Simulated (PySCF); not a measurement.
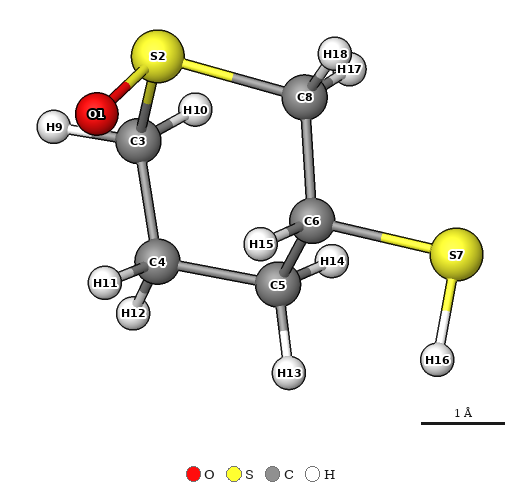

The structure (ball-and-stick view, seen at a tilt; atoms are numbered from 1 in the order of the input). Bond lengths as drawn: C–C 1.51 to 1.53 Å, C–H 1.09 Å, C–S 1.85 to 1.86 Å, H–S 1.33 Å and O–S 1.46 Å.

## NMR shielding calculation of C$_{5}$H$_{10}$OS$_{2}$

C$_{5}$H$_{10}$OS$_{2}$, computed with GIAO PBE0/6-31G* NMR shielding, non-relativistic, gas phase (PySCF 2.14.0).

The geometry comes from this level: GFN2-xTB. It belongs to a series of runs on one base structure; here: PBE0/6-31G*; grid level 3; guess vsap. Figures and captions count atoms from 1; the log counts them from 0 in places.

Log:
```
final grid: 220512 points
cycle   1  E = -1055.0863953987  dE =  9.538e+00  |g| = 5.835e+00  |ddm| = 1.702e+01
cycle   2  E = -1016.7307300016  dE =  3.836e+01  |g| = 1.172e+01  |ddm| = 2.243e+01
cycle   3  E = -1061.9478150041  dE = -4.522e+01  |g| = 3.997e+00  |ddm| = 1.582e+01
cycle   4  E = -1057.1665053086  dE =  4.781e+00  |g| = 4.706e+00  |ddm| = 1.294e+01
cycle   5  E = -1067.2224150884  dE = -1.006e+01  |g| = 9.890e-01  |ddm| = 1.188e+01
cycle   6  E = -1067.2687729901  dE = -4.636e-02  |g| = 9.431e-01  |ddm| = 2.090e+00
cycle   7  E = -1067.4743748369  dE = -2.056e-01  |g| = 1.844e-01  |ddm| = 1.142e+00
cycle   8  E = -1067.4805081280  dE = -6.133e-03  |g| = 8.106e-02  |ddm| = 2.355e-01
cycle   9  E = -1067.4821443215  dE = -1.636e-03  |g| = 2.350e-02  |ddm| = 1.105e-01
cycle  10  E = -1067.4822857876  dE = -1.415e-04  |g| = 5.499e-03  |ddm| = 4.057e-02
cycle  11  E = -1067.4822932926  dE = -7.505e-06  |g| = 1.970e-03  |ddm| = 8.650e-03
cycle  12  E = -1067.4822943238  dE = -1.031e-06  |g| = 4.825e-04  |ddm| = 2.862e-03
cycle  13  E = -1067.4822943746  dE = -5.079e-08  |g| = 1.298e-04  |ddm| = 6.611e-04
cycle  14  E = -1067.4822943782  dE = -3.620e-09  |g| = 6.526e-05  |ddm| = 2.375e-04
cycle  15  E = -1067.4822943793  dE = -1.030e-09  |g| = 1.302e-05  |ddm| = 9.778e-05
cycle  16  E = -1067.4822943793  dE = -4.411e-11  |g| = 3.831e-06  |ddm| = 2.385e-05
converged SCF energy = -1067.4822943793

GIAO shielding tensors (ppm)
atom      isotropic    diamagn.    paramagn.     s11        s22        s33       span
  0 O      314.546     396.092     -81.547    105.632    332.540    505.465    399.833
  1 S      269.111    1050.477    -781.366    110.530    186.815    509.988    399.458
  2 C      147.130     253.433    -106.302    126.354    144.418    170.619     44.265
  3 C      179.037     245.253     -66.216    164.715    172.289    200.109     35.394
  4 C      155.955     245.343     -89.388    144.619    152.071    171.174     26.555
  5 C      162.864     245.687     -82.823    137.781    161.994    188.817     51.037
  6 S      556.474    1054.786    -498.311    354.370    511.442    803.612    449.242
  7 C      143.664     254.043    -110.380    120.213    142.316    168.462     48.248
  8 H       29.874      29.913      -0.040     25.622     27.949     36.050     10.429
  9 H       30.459      31.349      -0.890     27.379     28.820     35.179      7.800
 10 H       29.520      30.358      -0.837     26.559     28.261     33.741      7.183
 11 H       30.818      30.008       0.810     24.783     29.020     38.651     13.868
 12 H       30.525      31.620      -1.095     24.983     31.283     35.309     10.326
 13 H       30.572      31.350      -0.778     26.670     30.854     34.191      7.520
 14 H       28.128      30.728      -2.600     21.999     29.717     32.669     10.670
 15 H       30.672      29.902       0.769     23.340     28.888     39.787     16.447
 16 H       30.484      31.469      -0.986     28.056     29.386     34.009      5.953
 17 H       29.540      30.136      -0.596     24.404     29.335     34.880     10.475
```

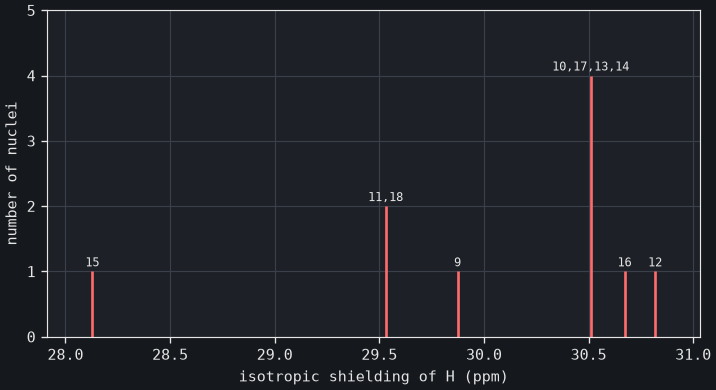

Isotropic shieldings of the hydrogen nuclei in this fixed geometry, labelled by atom number; shielding grows to the right, so chemical shift grows to the left. The least shielded is H15 (28.1 ppm), the most shielded H12 (30.8 ppm).

This output came from the following input.

Input file:
```
{"job": {"kind": "nmr", "xc": "PBE0", "basis": "6-31G*", "pop": false, "grid": 3, "scf": {"guess": "vsap"}}, "charge": 0, "multiplicity": 1}
O      0.094321     1.240450     2.196500
S      0.505064    -0.150737     2.009244
C      1.745560    -0.118744     0.630280
C      1.217834     0.737563    -0.501811
C      0.000627     0.103703    -1.173096
C     -1.156922    -0.030581    -0.192493
S     -2.641619    -0.730581    -1.044446
C     -0.820234    -0.933490     0.968851
H      2.657117     0.303486     1.051116
H      1.925545    -1.150546     0.336556
H      0.937994     1.709500    -0.085503
H      2.002184     0.899539    -1.244726
H     -0.308491     0.724787    -2.017046
H      0.258673    -0.884326    -1.564386
H     -1.447741     0.949057     0.198633
H     -2.841715     0.311976    -1.847145
H     -0.452500    -1.906303     0.648791
H     -1.684456    -1.068434     1.619025
```

The first line tells a small driver script what to run in PySCF; the rest is the geometry in Å.

Run as:
```bash
OMP_NUM_THREADS=1 python <driver script> task.json out
```

Summary:

| quantity | value |
| --- | --- |
| outcome | converged |
| total energy | −1067.482294 hartree |
| HOMO | −6.58 eV |
| LUMO | 0.61 eV |
| dipole moment | 3.02 D |
| isotropic shielding, O | 314.5 ppm |
| isotropic shielding, S | 269.1 to 556.5 ppm |
| isotropic shielding, C | 143.7 to 179.0 ppm |
| isotropic shielding, H | 28.1 to 30.8 ppm |
| hardware | 1 CPU thread, shared host |
| wall time | 35 s |
| peak memory | 0.76 GiB |

Remarks:

Settings chosen away from the usual ones: PBE0/6-31G*; grid level 3; guess vsap.

Hardware: one thread of Arm Neoverse V2. The machine was shared with other jobs.
